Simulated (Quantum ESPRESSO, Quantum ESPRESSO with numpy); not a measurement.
## CsH (invented, zincblende type): Seebeck coefficient, 600 K against p-type doping, fitted and tested on a withheld row

System: CsH (invented, zincblende type), 1 Cs and 1 H in the cell, space group F-43m. Cell as run: a = 4.946, b = 4.946, c = 4.946 Å, angles 60.0, 60.0, 60.0°, 2 atoms. From the study “Carriers in CsH (invented, zincblende type)”.

Method: DFT PBE, scalar-relativistic, plane waves, GBRV ultrasoft pseudopotentials (Quantum ESPRESSO 7.5). Settings shared by all rows: cutoff 40 Ry. Semilocal functionals usually give gaps that are too small, and light masses that are too light along with them. Spin–orbit coupling is left out, which can shift and split bands of the heavier elements. The structure was built on a prototype and is not known to exist; its stability against other structures was not tested.

Mean of the diagonal.

Results; the value marked ? is withheld:

```tsv
p-type doping (cm⁻³)	Seebeck coefficient, 600 K (μV/K)
1.000e17	1057.9
1.000e18	859.5
3.000e18	764.8
1.000e19	661.1
3.000e19	566.4
1.000e20	?
3.000e20	367.4
1.000e21	262.3
```

Q: What Seebeck coefficient, 600 K should the row at p-type doping = 1.000e20 cm⁻³ hold? Fit a suitable law to the other rows.

**Law.** For a non-degenerate semiconductor the Seebeck coefficient moves by (k/e) ln 10 = 198 μV/K for each decade of carriers, a straight line in log10 n. Only rows with |S| over 200 μV/K (a picked bound, near the onset of degeneracy) and past any maximum of |S| are used. In symbols, S = c0 + c1 log10 n, with Seebeck coefficient, 600 K in μV/K.

**Fit.** Least squares on 7 rows: the means are 19.0616 for log10 n and 648.486 for the value; the sums about the means are Sxx = 11.656 and Sxy = -2317.37. So c1 = Sxy/Sxx = -198.812 and c0 = 648.486 − c1 × 19.0616 = 4438.16.

```tsv
p-type doping (cm⁻³)	log10 n	computed	fit	computed − fit
1.000e17	17	1057.9	1058.36	-0.46
1.000e18	18	859.5	859.54	-0.04
3.000e18	18.477	764.8	764.71	0.09
1.000e19	19	661.1	660.73	0.37
3.000e19	19.477	566.4	565.90	0.50
3.000e20	20.477	367.4	367.09	0.31
1.000e21	21	262.3	263.11	-0.81
```

The slope is -199 μV/K a decade, 100 % of the non-degenerate 198.

**Prediction.** At p-type doping = 1.000e20 cm⁻³, log10 n = 20, so the law predicts 461.92 μV/K. The computed value is 462.5 μV/K, 0.58 above the prediction (0.1 % of it). The row lies between fitted rows, so this is an interpolation. The miss is 1.3 times the rms residual of the fit, 0.44.

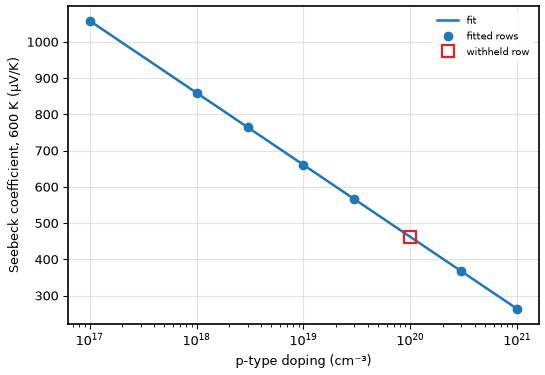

The rows, the fitted law and the withheld row.

Wall times in the study that this comes from, which may hold more runs than are used here (Quantum ESPRESSO's pw.x, PBE, CsH, 2 atoms, cutoff 40 Ry), all on 4 MPI ranks of Arm Neoverse V1, shared host:

| run | k-mesh | dense mesh | runs | wall time |
| --- | --- | --- | --- | --- |
| SCF | 6×6×6 | – | 2 | 2.7 to 3.8 s each |
| cell relaxation | 6×6×6 | – | 1 | 21 s |
| states at fixed density | 16×16×16 | 16×16×16 | 1 | 30 s |
| bands at fixed density | – | – | 2 | 10 to 23 s each |

Each time is that of one step. Some steps read the files of earlier runs, which need not all be listed here.

[Launcher and loader lines and one remark on files are left out of these logs.]

[Logs are printed without paths, hosts, clocks, repeated set-up lines and the standing remarks that a program may print on its own settings, such as how far it seeks lower states.]

[Hosts, paths, dates, database ids (printed as entryN), source tags and the programs' standing remarks are cut or masked in the printed files.]
